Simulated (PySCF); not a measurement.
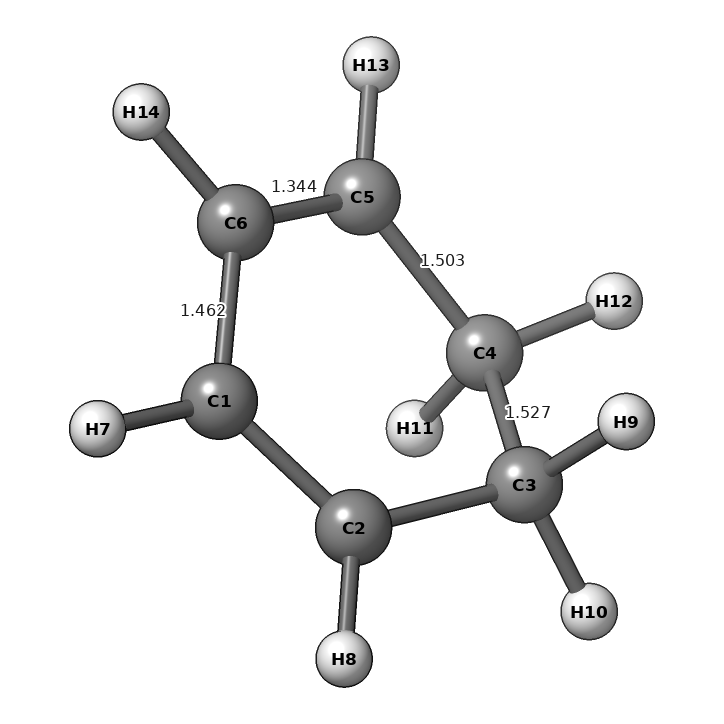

The numbers beside the sticks are distances in Å. Sticks don't show bond order. The computed structure is the end point of a PBE0-D3(BJ)/def2-SVP optimisation. No frequency run is at hand to confirm it as a minimum.

> Assign a bond order to each marked bond.

C1–C6 single; C3–C4 single; C4–C5 single; C5–C6 double.

> Write the SMILES.

C1=CCCC=C1

Timing: the PBE0-D3(BJ)/def2-SVP geometry optimisation behind this (14 atoms in its input) took 35 s (wall time) on one thread of Arm Neoverse V1, with a peak memory of 0.5 GiB. The host was shared with other jobs.
